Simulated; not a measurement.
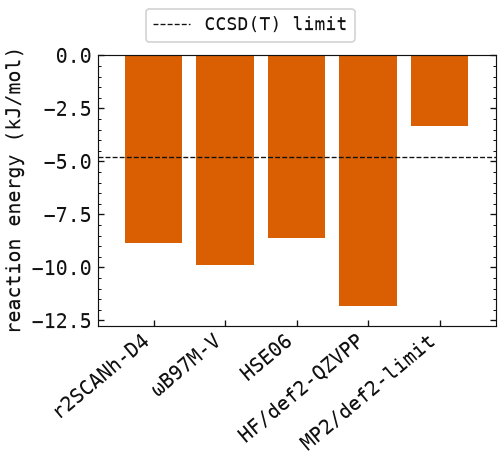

Electronic reaction energy of CH₄BBrO (OCBBr) + HCl (Cl) → CH₄BClO (OCBCl) + HBr (Br) (SMILES in brackets) at several levels (functionals in def2-TZVPP unless a basis is named), isolated molecules at PBE0-D4 triple-zeta geometries, minima by their frequencies, no zero-point or thermal terms. The line is frozen-core CCSD(T) at the basis limit (MP2 extrapolated from triple and quadruple zeta, plus CCSD(T) less MP2 in a smaller set). No dispersion term is added to HSE06.

> Which level comes closest to the line (CCSD(T) limit), and which misses most?

Closest MP2/def2-limit (−3.4 kJ/mol), against −4.8 kJ/mol; farthest HF/def2-QZVPP (−11.8 kJ/mol).

> What do zero-point energy and temperature add?

Zero-point change −0.4 kJ/mol; at 298.15 K and 1 bar the CCSD(T) limit plus thermal terms gives an enthalpy of reaction of −5.5 and a free energy of −5.6 kJ/mol (harmonic PBE0-D4 modes, ideal gas).

Known limits of this run: no scalar relativity up to krypton; outer-core shells are correlated without core-valence functions, which makes the correlated values less sure; one conformer of each flexible molecule.
